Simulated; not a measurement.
**Run report: C₃H₂O₃, geometry relaxation**

C₃H₂O₃, SMILES O=c1occo1, computed with MP2/6-31G*, RHF.

The geometry comes from this level: PBE0-D4/def2-TZVP. Figures and captions count atoms from 1; the log counts them from 0 in places.

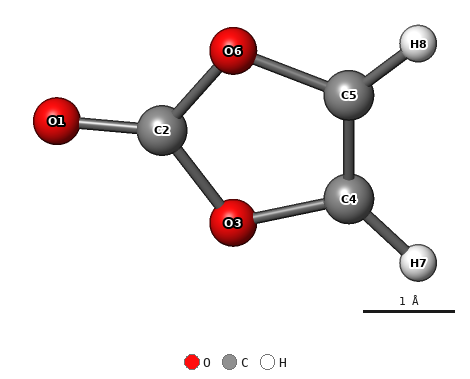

*The starting structure (ball-and-stick view, seen at a tilt; atoms are numbered from 1 in the order of the input).*

### Key numbers

- outcome: converged
- total energy: −340.236626 hartree
- SCF energy: −339.331676 hartree
- MP2 energy: −340.236626 hartree
- correlation energy: −0.904950 hartree
- basis functions: 94
- largest force: 0.001 eV/Å
- SCF solution under orbital rotations: stable within restricted orbitals
- HOMO of the SCF reference: −10.12 eV
- LUMO of the SCF reference: 4.24 eV
- hardware: 1 thread of Arm Neoverse V1, 24 GiB of memory available, shared host
- wall time: 30 s
- peak memory: 0.21 GiB

### Input
```yaml
crystal:
  periodic: [false, false, false]
  atoms:
    - {symbol: O, position_ang: [-0.926590, -0.356380, 2.272850]}
    - {symbol: C, position_ang: [-0.484680, -0.186450, 1.188930]}
    - {symbol: O, position_ang: [-0.945040, -0.749090, 0.039280]}
    - {symbol: C, position_ang: [-0.157100, -0.292550, -0.986290]}
    - {symbol: C, position_ang: [0.757190, 0.523330, -0.485620]}
    - {symbol: O, position_ang: [0.573900, 0.606370, 0.871060]}
    - {symbol: H, position_ang: [-0.377540, -0.637090, -1.980570]}
    - {symbol: H, position_ang: [1.559880, 1.091840, -0.919630]}
basis:
  gaussian: {orbitals: "6-31G*"}
correlation: {method: mp2}
relax: {f_tol: 0.002}
output: {orbitals: {seedname: orbitals}}
```

Launch command:
```bash
dft run job.yaml --threads 1 --pin off --max-ram 3480MiB --events-out events.jsonl --progress --plain --runs-dir runs
```

### The program's output
```
The last accepted step is kept in runs//last_step.txt (removed where the run ends without a failure and the disk answers)
Functional definition: HF
  name "HF"
  exchange = exact_x
  correlation = 0
these checks for a lower state are left out or cut short: cluster_reference
974 factors; integrals over basis functions are off by at most 2.9e-4 eV
mean field evaluation 1: about -9229.5543 eV, gradient 4.5e1 eV
mean field evaluation 2: about -9229.6675 eV, gradient 4.5e1 eV
mean field evaluation 4: about -9233.7449 eV, gradient 4.5e0 eV
mean field evaluation 8: about -9233.8140 eV, gradient 4.6e-1 eV
mean field -9233.81599533 eV, -339.3364789230 hartree, gradient 7.9e-6 eV, S^2 0.000000; 0 other end points of the search recorded, 0 dependent functions left out
6 core orbitals not correlated: weight in the atoms' cores, before any rotation towards them, 1.000 or more for the frozen orbitals, at most 0.000 for the correlated occupied ones
reference -9233.81599533 eV, -339.3364789230 hartree; 16, 16 occupied and 72, 72 virtual orbitals, 974 factors
second order -24.44867267 eV of doubles, -0.00000000 eV of singles
the calculation of the forces begins
relax step   1: F+E_penalty+E_count = -9258.26466799 eV  Δ(F+E_penalty+E_count) = +0.000e0 eV  max|allowed force component| = 1.758e0 eV/Å  Δτ_max = 0.0000 Å  (53 SCF iters, accepted)
these checks for a lower state are left out or cut short: starts, cluster_reference, orbital_swaps, neighbouring_geometries, increment
974 factors; integrals over basis functions are off by at most 3.2e-4 eV
mean field evaluation 16: about -9233.5725 eV, gradient 2.3e0 eV
mean field -9233.72833061 eV, -339.3332573041 hartree, gradient 1.4e-6 eV, S^2 0.000000; 0 other end points of the search recorded, 0 dependent functions left out; unrestricted orbitals would lower it
6 core orbitals not correlated: weight in the atoms' cores, before any rotation towards them, 1.000 or more for the frozen orbitals, at most 0.000 for the correlated occupied ones
reference -9233.72833061 eV, -339.3332573041 hartree; 16, 16 occupied and 72, 72 virtual orbitals, 974 factors
second order -24.57764415 eV of doubles, -0.00000000 eV of singles
the calculation of the forces begins
relax step   2: F+E_penalty+E_count = -9258.30597476 eV  Δ(F+E_penalty+E_count) = -4.131e-2 eV  max|allowed force component| = 2.663e-1 eV/Å  Δτ_max = 0.0229 Å  (47 SCF iters, accepted)
these checks for a lower state are left out or cut short: starts, cluster_reference, orbital_swaps, neighbouring_geometries, increment
974 factors; integrals over basis functions are off by at most 3.3e-4 eV
mean field evaluation 32: about -9233.6885 eV, gradient 1.2e-6 eV
mean field -9233.68852712 eV, -339.3317945527 hartree, gradient 1.4e-6 eV, S^2 0.000000; 0 other end points of the search recorded, 0 dependent functions left out; unrestricted orbitals would lower it
6 core orbitals not correlated: weight in the atoms' cores, before any rotation towards them, 1.000 or more for the frozen orbitals, at most 0.000 for the correlated occupied ones
reference -9233.68852712 eV, -339.3317945527 hartree; 16, 16 occupied and 72, 72 virtual orbitals, 974 factors
second order -24.62146267 eV of doubles, -0.00000000 eV of singles
the calculation of the forces begins
relax step   3: F+E_penalty+E_count = -9258.30998979 eV  Δ(F+E_penalty+E_count) = -4.015e-3 eV  max|allowed force component| = 8.443e-2 eV/Å  Δτ_max = 0.0057 Å  (49 SCF iters, accepted)
these checks for a lower state are left out or cut short: starts, cluster_reference, orbital_swaps, neighbouring_geometries, increment
974 factors; integrals over basis functions are off by at most 3.3e-4 eV
mean field -9233.68441254 eV, -339.3316433447 hartree, gradient 4.6e-6 eV, S^2 0.000000; 0 other end points of the search recorded, 0 dependent functions left out
6 core orbitals not correlated: weight in the atoms' cores, before any rotation towards them, 1.000 or more for the frozen orbitals, at most 0.000 for the correlated occupied ones
reference -9233.68441254 eV, -339.3316433447 hartree; 16, 16 occupied and 72, 72 virtual orbitals, 974 factors
second order -24.62580987 eV of doubles, -0.00000000 eV of singles
the calculation of the forces begins
relax step   4: F+E_penalty+E_count = -9258.31022241 eV  Δ(F+E_penalty+E_count) = -2.326e-4 eV  max|allowed force component| = 2.810e-2 eV/Å  Δτ_max = 0.0013 Å  (36 SCF iters, accepted)
these checks for a lower state are left out or cut short: starts, cluster_reference, orbital_swaps, neighbouring_geometries, increment
974 factors; integrals over basis functions are off by at most 3.3e-4 eV
mean field -9233.68523650 eV, -339.3316736246 hartree, gradient 2.8e-6 eV, S^2 0.000000; 0 other end points of the search recorded, 0 dependent functions left out
6 core orbitals not correlated: weight in the atoms' cores, before any rotation towards them, 1.000 or more for the frozen orbitals, at most 0.000 for the correlated occupied ones
reference -9233.68523650 eV, -339.3316736246 hartree; 16, 16 occupied and 72, 72 virtual orbitals, 974 factors
second order -24.62501164 eV of doubles, -0.00000000 eV of singles
the calculation of the forces begins
relax step   5: F+E_penalty+E_count = -9258.31024813 eV  Δ(F+E_penalty+E_count) = -2.572e-5 eV  max|allowed force component| = 2.918e-3 eV/Å  Δτ_max = 0.0009 Å  (36 SCF iters, accepted)
these checks for a lower state are left out or cut short: starts, cluster_reference, orbital_swaps, neighbouring_geometries, increment
974 factors; integrals over basis functions are off by at most 3.3e-4 eV
mean field -9233.68530396 eV, -339.3316761038 hartree, gradient 1.3e-6 eV, S^2 0.000000; 0 other end points of the search recorded, 0 dependent functions left out; unrestricted orbitals would lower it
6 core orbitals not correlated: weight in the atoms' cores, before any rotation towards them, 1.000 or more for the frozen orbitals, at most 0.000 for the correlated occupied ones
reference -9233.68530396 eV, -339.3316761038 hartree; 16, 16 occupied and 72, 72 virtual orbitals, 974 factors
second order -24.62494519 eV of doubles, -0.00000000 eV of singles
the calculation of the forces begins
relax step   6: F+E_penalty+E_count = -9258.31024915 eV  Δ(F+E_penalty+E_count) = -1.017e-6 eV  max|allowed force component| = 9.935e-4 eV/Å  Δτ_max = 0.0003 Å  (33 SCF iters, accepted)
these checks for a lower state are left out or cut short: cluster_reference
974 factors; integrals over basis functions are off by at most 3.3e-4 eV
mean field evaluation 64: about -9229.3146 eV, gradient 4.6e1 eV
```

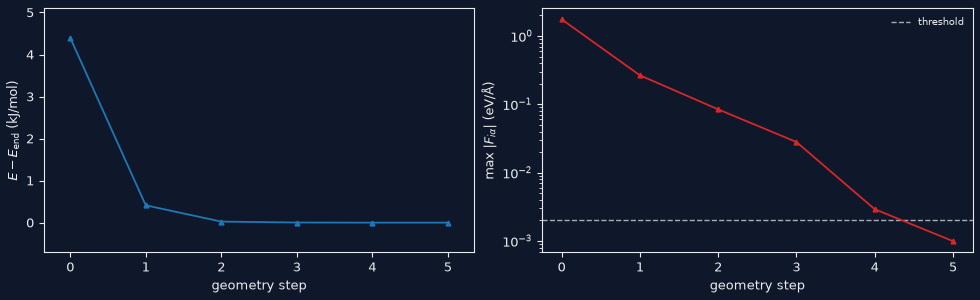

*Progress of the relaxation, step by step (the first geometry is step 0 here and step 1 in the log).*

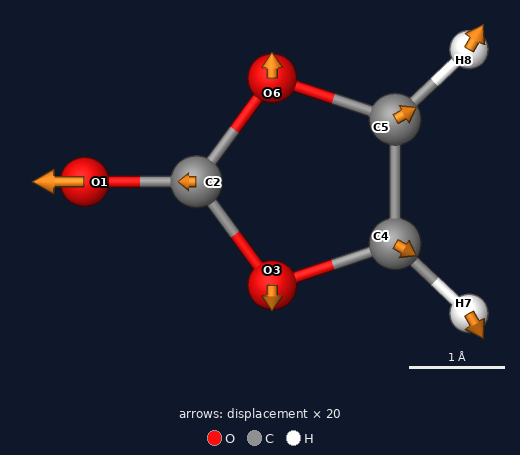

*The starting structure with the displacements as orange arrows, magnified 20 times (ball-and-stick view, seen on its broad side). The two geometries are laid on each other by the best rigid fit.*

The energy falls by 4.40 kJ/mol in 5 geometry steps. The largest force component goes from 1.8 to 0.00099 eV/Å. The atom that moves furthest after the best rigid fit is O1 (0.028 Å). By element the largest moves are O 0.028 Å, H 0.016 Å, C 0.013 Å. Among the contacts that change: O1–C2 1.183 → 1.201 Å, C2–O3 1.360 → 1.378 Å, C5–O6 1.372 → 1.385 Å, C4–C5 1.324 → 1.337 Å. (Atoms are counted from 1 in the order of the input.)

```
mean field -9233.68530396 eV, -339.3316761038 hartree, gradient 1.3e-6 eV, S^2 0.000000; 1 other end points of the search recorded, 0 dependent functions left out; unrestricted orbitals would lower it
6 core orbitals not correlated: weight in the atoms' cores, before any rotation towards them, 1.000 or more for the frozen orbitals, at most 0.000 for the correlated occupied ones
reference -9233.68530396 eV, -339.3316761038 hartree; 16, 16 occupied and 72, 72 virtual orbitals, 974 factors
second order -24.62494519 eV of doubles, -0.00000000 eV of singles
the calculation of the forces begins
Total energy: -9258.31024915 eV, -340.2366261482 hartree
Atom 0 at    -0.937135    -0.360461     2.298753 Å, force    -0.000511     0.000019     0.000902 eV/Å
Atom 1 at    -0.488537    -0.187882     1.198313 Å, force     0.000602    -0.000338    -0.000552 eV/Å
Atom 2 at    -0.954933    -0.757917     0.034037 Å, force     0.000722     0.000852     0.000093 eV/Å
Atom 3 at    -0.157328    -0.294934    -0.999394 Å, force    -0.000604    -0.000698    -0.000810 eV/Å
Atom 4 at     0.766046     0.529066    -0.493752 Å, force     0.000993     0.000716     0.000062 eV/Å
Atom 5 at     0.583696     0.615123     0.876595 Å, force    -0.000744    -0.000445    -0.000711 eV/Å
Atom 6 at    -0.384106    -0.644444    -1.992943 Å, force    -0.000338    -0.000149     0.000448 eV/Å
Atom 7 at     1.572317     1.101428    -0.921599 Å, force    -0.000120     0.000043     0.000567 eV/Å
Dipole moment:     0.365452     0.140572    -0.896444 e Å
Checks for a lower state left out: cluster_reference
```

### Trajectory as extended XYZ (Å, eV, eV/Å), 6 frames, from step=1 to step=6
```
8
Properties=species:S:1:pos:R:3:forces:R:3 step=1 energy=-9258.26467
O    -0.9266   -0.3564    2.2729   -0.7165  -0.2759   1.7579
C    -0.4847   -0.1865    1.1889    0.3208   0.1242  -0.7881
O    -0.9450   -0.7491    0.0393   -0.5952  -0.5266  -0.2965
C    -0.1571   -0.2925   -0.9863   -0.2432  -0.3147  -0.7105
C     0.7572    0.5233   -0.4856    0.6277   0.4627  -0.2335
O     0.5739    0.6064    0.8711    0.5760   0.5185   0.3447
H    -0.3775   -0.6371   -1.9806   -0.0440  -0.0470  -0.0694
H     1.5599    1.0918   -0.9196    0.0745   0.0587  -0.0047
8
Properties=species:S:1:pos:R:3:forces:R:3 step=2 energy=-9258.30597
O    -0.9351   -0.3597    2.2938   -0.0753  -0.0286   0.1840
C    -0.4870   -0.1873    1.1946   -0.0448  -0.0183   0.1117
O    -0.9503   -0.7539    0.0361   -0.2663  -0.2276  -0.0895
C    -0.1581   -0.2948   -0.9951    0.0374  -0.0080  -0.2225
C     0.7636    0.5277   -0.4904    0.1247   0.0700  -0.1747
O     0.5794    0.6112    0.8737    0.2283   0.2138   0.1813
H    -0.3808   -0.6413   -1.9900   -0.0272  -0.0231  -0.0089
H     1.5682    1.0980   -0.9227    0.0232   0.0218   0.0187
8
Properties=species:S:1:pos:R:3:forces:R:3 step=3 energy=-9258.30999
O    -0.9373   -0.3605    2.2991    0.0197   0.0068  -0.0473
C    -0.4883   -0.1879    1.1980   -0.0358  -0.0116   0.0844
O    -0.9540   -0.7570    0.0348   -0.0601  -0.0531  -0.0231
C    -0.1580   -0.2954   -0.9988    0.0718   0.0563  -0.0087
C     0.7661    0.5292   -0.4927   -0.0401  -0.0435  -0.0701
O     0.5826    0.6142    0.8762    0.0545   0.0492   0.0397
H    -0.3827   -0.6433   -1.9934   -0.0131  -0.0092   0.0081
H     1.5717    1.1007   -0.9232    0.0030   0.0051   0.0169
8
Properties=species:S:1:pos:R:3:forces:R:3 step=4 energy=-9258.31022
O    -0.9373   -0.3606    2.2992    0.0059   0.0037  -0.0167
C    -0.4887   -0.1878    1.1985   -0.0034  -0.0054   0.0150
O    -0.9549   -0.7579    0.0343   -0.0096  -0.0063  -0.0047
C    -0.1576   -0.2951   -0.9992    0.0281   0.0231   0.0078
C     0.7661    0.5292   -0.4934   -0.0224  -0.0220  -0.0199
O     0.5835    0.6149    0.8767    0.0074   0.0088   0.0046
H    -0.3832   -0.6438   -1.9934   -0.0068  -0.0043   0.0048
H     1.5721    1.1010   -0.9227    0.0008   0.0025   0.0090
8
Properties=species:S:1:pos:R:3:forces:R:3 step=5 energy=-9258.31025
O    -0.9372   -0.3605    2.2988    0.0002   0.0001  -0.0004
C    -0.4885   -0.1879    1.1983   -0.0007  -0.0003   0.0017
O    -0.9550   -0.7579    0.0341    0.0016   0.0011  -0.0005
C    -0.1573   -0.2949   -0.9993   -0.0008  -0.0011  -0.0029
C     0.7660    0.5290   -0.4937    0.0024   0.0018  -0.0011
O     0.5837    0.6151    0.8767   -0.0006  -0.0008  -0.0017
H    -0.3839   -0.6443   -1.9930   -0.0011  -0.0005   0.0024
H     1.5722    1.1013   -0.9218   -0.0009  -0.0003   0.0025
8
Properties=species:S:1:pos:R:3:forces:R:3 step=6 energy=-9258.31025
O    -0.9371   -0.3605    2.2988   -0.0005   0.0000   0.0009
C    -0.4885   -0.1879    1.1983    0.0006  -0.0003  -0.0006
O    -0.9549   -0.7579    0.0340    0.0007   0.0009   0.0001
C    -0.1573   -0.2949   -0.9994   -0.0006  -0.0007  -0.0008
C     0.7660    0.5291   -0.4938    0.0010   0.0007   0.0001
O     0.5837    0.6151    0.8766   -0.0007  -0.0004  -0.0007
H    -0.3841   -0.6444   -1.9929   -0.0003  -0.0001   0.0004
H     1.5723    1.1014   -0.9216   -0.0001   0.0000   0.0006
```

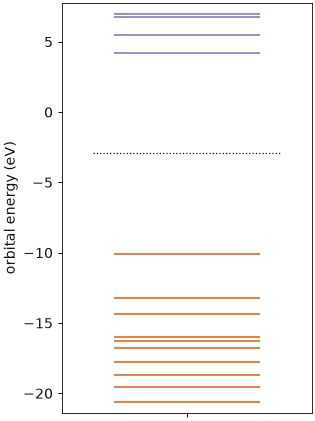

*Orbital energies near the frontier (SCF reference); the dotted line parts filled from empty levels, and levels within 0.02 eV of each other stand side by side.*

Highest filled −10.12 eV, lowest empty 4.24 eV, 14.36 eV apart.
